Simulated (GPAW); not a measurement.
# Polarising Hf2CCl2 MXene monolayer with a field along the normal

The dipole of the cell at several fields, atoms fixed. What does the strongest field give, and what length does the slope stand for?

Set-up. GPAW 26.7.0, plane waves (500 eV), PAW setups, PBE, 12×12 mesh, a dipole layer in the vacuum; geometry relaxed without an applied field with GPAW. The cell's area is 10.06 Å², and e/ε0 = 180.95 V Å.

What came out, but for one run:

```
field (V/Å)  dipole (e Å)
       −0.2       −0.0793
       −0.1       −0.0396
      −0.05       −0.0198
       0.05        0.0198
        0.1        0.0396
        0.2        0.0793
        0.3             ?
```

To predict: What is the dipole at 0.3 V/Å?

**Working.** A line through the 6 points has the slope α = 0.396 e Å per V/Å and the intercept p₀ = −0.0000 e Å (r.m.s. residual 2.8e−05). At 0.3 V/Å it gives p = −0.0000 + 0.396 × 0.3 = 0.1189 e Å; the run gives 0.1190 e Å, so the response stays linear to 0.0 % of the induced part. Dividing by ε0 and the area: α/(ε0 A) = 0.396 × 180.95 / 10.06 = 7.13 Å, against 5.92 Å between the outer nuclei.

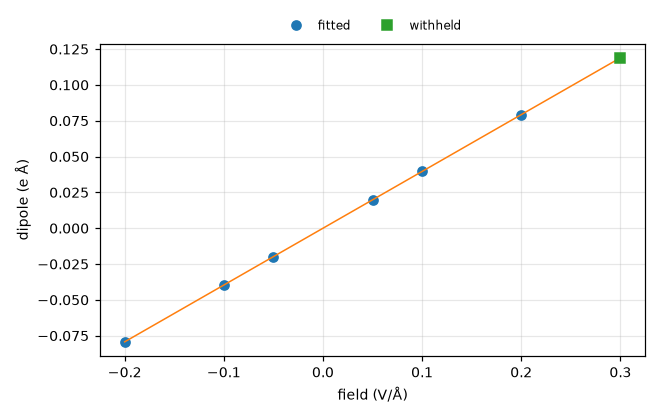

The line and the withheld run.

Caveats: This is the electronic response alone; ions that move would add to it in polar layers. No run was spin-polarised, so magnetic states weren't tested. Spin-orbit coupling is left out, which matters for the heavier atoms here.

Measured cost of this study's runs, whether or not they are used above (GPAW, PBE, Hf2CCl2, 5 atoms, k-mesh 12×12), all on 1 thread of AMD EPYC 9R14 (Zen 4), shared host:

| run | cutoff | runs | wall time |
| --- | --- | --- | --- |
| relaxation | 600 eV | 1 | 6.5 min |
| whole script | 500 eV | 8 | 42 s to 2.6 min each |

[Logs are printed without paths, hosts, clocks, repeated set-up lines and the standing remarks that a program may print on its own settings, such as how far it seeks lower states.]
